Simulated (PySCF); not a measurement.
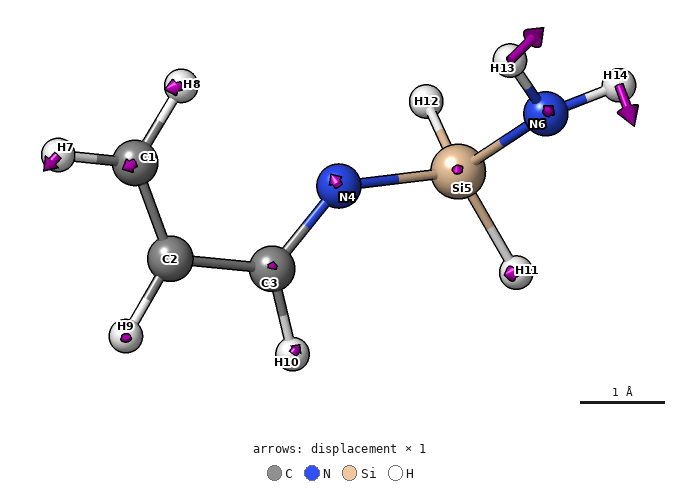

This is a relaxation of C$_{3}$H$_{8}$N$_{2}$Si. The starting structure is drawn; purple arrows show the displacements, at their true length. The two geometries are superimposed by the best rigid fit.

Style: ball-and-stick. Shown at a tilt.

The start comes from GFN2-xTB. Its atoms were then displaced at random by about 0.01 Å.

The calculation used PBE0-D3(BJ)/def2-SVP geometry optimisation, gas phase (PySCF 2.14.0, density-fitted response routines). 

Describe the change and its energy.

Answer. The largest move after the best rigid fit is that of H13, 0.70 Å. Largest moves by element: H 0.70 Å, C 0.19 Å, N 0.19 Å, Si 0.11 Å. Near-neighbour distances that change, for instance: N4–Si5 1.687 → 1.744 Å, Si5–H12 1.453 → 1.498 Å, C2–C3 1.443 → 1.476 Å, C1–C2 1.305 → 1.337 Å. Among the angles between lasting bonds that change: C3–N4–Si5 134.1° → 126.5°, N4–Si5–N6 101.6° → 108.4°, N4–Si5–H11 118.7° → 113.7°. Among other motions, groups turn about Si5–N6 by about 35°. The energy falls by 24.9 kJ/mol in 15 geometry steps. The run took 91 s on 1 thread of Arm Neoverse V1, with other jobs on the host.
